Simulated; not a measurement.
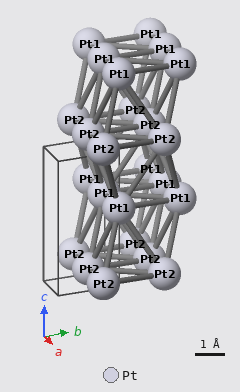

This is the input geometry for a relaxation of a crystal of Pt (built on the hcp type). The picture is a ball-and-stick view of the cell of the calculation, repeated 3 × 2 × 2 with one cell outlined, seen slightly off an axis.

These are results of an electronic-structure code, DFT PBE, spin-orbit coupling, plane waves, PAW, not measurements.

The input:
```yaml
crystal:
  lattice:
    - [2.776080557, 0.0, 0.0]
    - [-1.3880402785, 2.4041562853, 0.0]
    - [0.0, 0.0, 4.7194210198]
  atoms:
    - { symbol: Pt, position: [0.3333333333, 0.6666666667, 0.75] }
    - { symbol: Pt, position: [0.6666666667, 0.3333333333, 0.25] }
basis:
  ecutwfc: 420
  ecutrho_ratio: 4
kpoints:
  mp_grid: { grid: [18, 18, 10] }
hamiltonian:
  xc: pbe
scf:
  occupations: { method: gaussian, width: 0.05 }
output:
  forces: true
  stress: true
  eigenvalues: true
  populations: true
magnetization:
  noncollinear: true
  spin_orbit: true
relax:
  f_tol: 0.02
  max_steps: 40
  cell: { stress_tol: 0.2, fix: [volume] }
```

**Predict the outcome.**

The energy falls by 0.8 meV per atom in 1 accepted move (2 points after the start). All forces vanish by symmetry, so only the cell relaxes. Pressure: 0.16 GPa at the start and 0.33 GPa at the end. The SCF was repeated once at an unchanged geometry on a basis and grid sized afresh for the cell, which shifted the energy by less than 0.05 meV per atom at most. No atom moves by more than 0.005 Å relative to the cell. The drawn cell changes at constant volume: a = b 2.776 → 2.764 Å (−0.4 %), c 4.719 → 4.761 Å (+0.9 %). Some distances before and after: Pt1–Pt2 2.853 → 2.866 Å, Pt1–Pt1 2.776 → 2.764 Å. The space group stays P6_3/mmc (No. 194). The run took of the order of 70 core-seconds on a shared host.

Final geometry:

```xyz
2
Lattice="2.7638 0.0000 0.0000 -1.3819 2.3935 0.0000 0.0000 0.0000 4.7615" Properties=species:S:1:pos:R:3 pbc="T T T"
Pt    0.0000    1.5957    3.5711
Pt    1.3819    0.7978    1.1904
```

The end point in the same view:

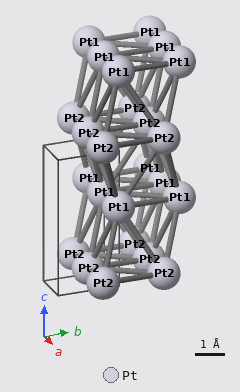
